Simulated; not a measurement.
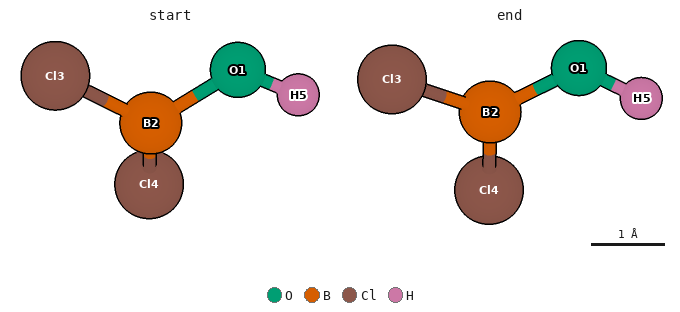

The structure of BHOCl2 (charge +1, multiplicity 2) before (left) and after (right) a relaxation, at one scale.

A ball-and-stick model, seen from a free direction.

Computed with UKS r2SCANh-d4/6-31++G** in the program.

The input:
```yaml
crystal:
  periodic: [false, false, false]
  atoms:
    - {symbol: O, position_ang: [0.704193, 0.820343, 0.324348]}
    - {symbol: B, position_ang: [-0.041156, -0.336002, -0.041769]}
    - {symbol: Cl, position_ang: [-0.321256, -1.400594, 1.154702]}
    - {symbol: Cl, position_ang: [-1.146860, -0.002438, -1.279294]}
    - {symbol: H, position_ang: [1.116750, 1.377057, -0.271744]}
basis:
  gaussian: {orbitals: "6-31++G**", fitting: {mean_field: def2-universal-jkfit}}
total_charge: 1
magnetization: {spin_polarized: true, initial_magnetization: 1}
hamiltonian: {xc: {name: r2SCANh}, dispersion: d4}
relax: {f_tol: 0.0001, max_steps: 2}
```

Run as
```bash
dft run in.yaml --threads 2 --pin off --events-out ev --progress --plain --max-ram 22528MiB --backend cpu
```

Describe what moved and what it gained.

The relaxation stopped without meeting its thresholds, so the last structure isn't shown to be converged. The input was poor on purpose: steps. The largest move after the best rigid fit is that of B2, 0.20 Å. By element the largest moves are B 0.20 Å, Cl 0.11 Å, H 0.08 Å, O 0.03 Å. Near-neighbour distances that change, for instance: B2–Cl3 1.626 → 1.688 Å, O1–H5 0.914 → 0.964 Å, B2–Cl4 1.693 → 1.733 Å, O1–B2 1.424 → 1.402 Å. Bond angles that change, for instance: O1–B2–Cl4 111.7° → 115.7°, O1–B2–Cl3 115.6° → 119.1°. After 1 geometry step the energy has fallen by 12.5 kcal/mol. The largest force component goes from 4 to 2.5 eV/Å.

Run time: the run behind this (5 atoms in its input) lasted 11 s of wall time on 2 threads of AMD EPYC 7R13. The host was shared, and the program was a development build.
